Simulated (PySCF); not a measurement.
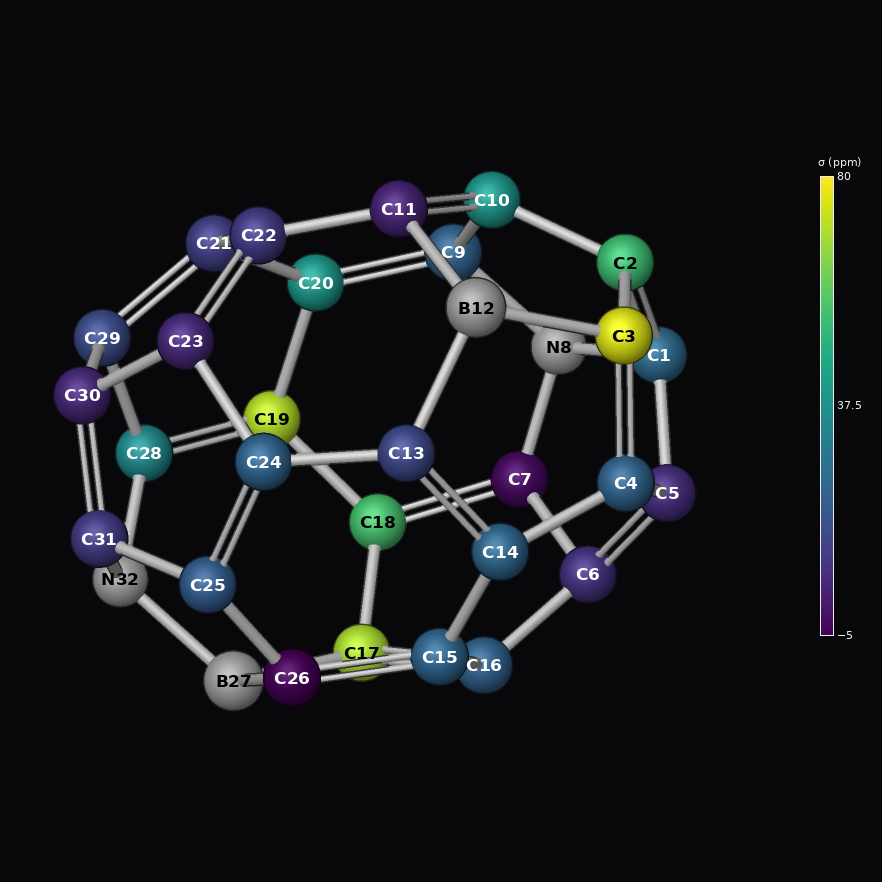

Atoms are coloured by their isotropic NMR shieldings (C only, the others grey). The geometry was computed by an optimisation with GFN2-xTB. No frequency run is at hand to confirm it as a minimum. Properties computed with GIAO PBE0/pcSseg-1 NMR shielding, non-relativistic, gas phase (PySCF 2.14.0).

Which C atom is the most shielded (lowest chemical shift)?

Answer. C3 (75.6 ppm).

Which C atom is the least shielded (highest chemical shift)?

Answer. C26 (−4.4 ppm).

How wide is the range of C shifts?

Answer. 80.0 ppm.

Give the isotropic NMR shieldings of the C atoms atom by atom.

| atom | σ (ppm) |
| --- | --- |
| C1 | 24.8 |
| C2 | 53.7 |
| C3 | 75.6 |
| C4 | 22.0 |
| C5 | 6.5 |
| C6 | 7.4 |
| C7 | −2.5 |
| C9 | 21.9 |
| C10 | 39.8 |
| C11 | 3.8 |
| C13 | 13.9 |
| C14 | 23.3 |
| C15 | 22.8 |
| C16 | 21.7 |
| C17 | 69.3 |
| C18 | 55.2 |
| C19 | 70.4 |
| C20 | 40.8 |
| C21 | 11.3 |
| C22 | 9.9 |
| C23 | 5.1 |
| C24 | 22.2 |
| C25 | 20.0 |
| C26 | −4.4 |
| C28 | 35.3 |
| C29 | 14.9 |
| C30 | 4.9 |
| C31 | 10.0 |

The geometry is semi-empirical. Around B such bond lengths and angles can be off by a tenth of an ångström or more and by several degrees, and values that hang on the shape move with them.

Time and hardware: the PBE0/pcSseg-1 NMR shielding run behind this (32 atoms in its input) took 4 min on 2 threads of Arm Neoverse N1, with a peak memory of 2.2 GiB. The host was shared, so the time is rough.
